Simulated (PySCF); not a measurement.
Consider C$_{4}$H$_{4}$F$_{4}$S (SMILES FC[C]([S-])CC(F)(F)F) (charge −1, doublet).

```xyz
13

F    -1.8164    0.0344    1.9038
C    -1.6287    0.4013    0.5056
C    -0.8066   -0.5432   -0.2412
S    -1.4915   -1.5945   -1.3875
C     0.6458   -0.6763    0.1121
C     1.5221    0.4082   -0.4902
F     1.5020    0.4710   -1.8277
F     1.2293    1.6530   -0.0586
F     2.8406    0.2410   -0.1668
H    -1.1966    1.4081    0.5989
H    -2.6415    0.4496    0.1038
H     1.0290   -1.6266   -0.2670
H     0.8081   -0.6257    1.1971
```

Geometry: GFN2-xTB.

The calculation used PySCF 2.14.0, density-fitted response routines, UKS B3LYP, pcH-1 on C F H S, non-relativistic, mean-field spin-orbit, GIAO.

What will maps of the electron density, electron localisation function and spin density show?

Answer. C–C (1.46 Å): the density is about 1.9 e/Å³ at the midpoint; the ELF peaks at about 0.95 between the atoms, as expected for a covalent bond.
C–S (1.70 Å): ρ at the midpoint is about 1.4 e/Å³; the ELF peaks at about 0.90 between the atoms (a covalent bond).
C–H (1.09 Å): ρ is about 2.1 e/Å³ halfway; the ELF climbs to about 1 towards the hydrogen, as it does in any bond to H (an ordinary covalent bond to hydrogen).
C–C (1.50 Å): ρ at the midpoint is about 1.7 e/Å³; the ELF peaks at about 0.95 between the atoms, as expected for localised, covalent bonding.
The unpaired spin (1 electron) lies mostly on S4 (about 0.4) and C3 (about 0.4), in electrons by Hirshfeld's partition.

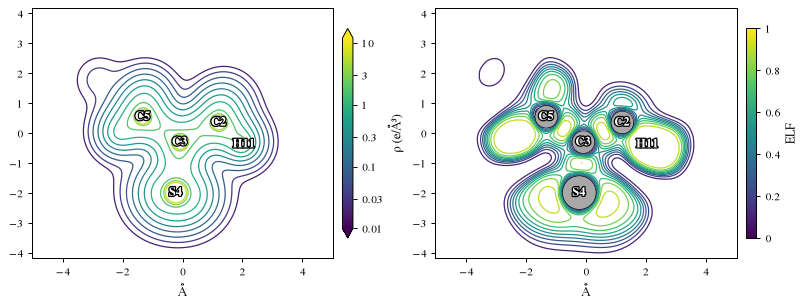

Computed electron density and electron localisation function on the plane of atoms C2, C3 and C5, in this order. Grey discs cover the atomic cores in the ELF map. 

The PySCF run behind this (13 atoms in its input) took 84 s (wall time) on one thread of Arm Neoverse V2, with a peak memory of 0.97 GiB. The host was shared with other jobs.
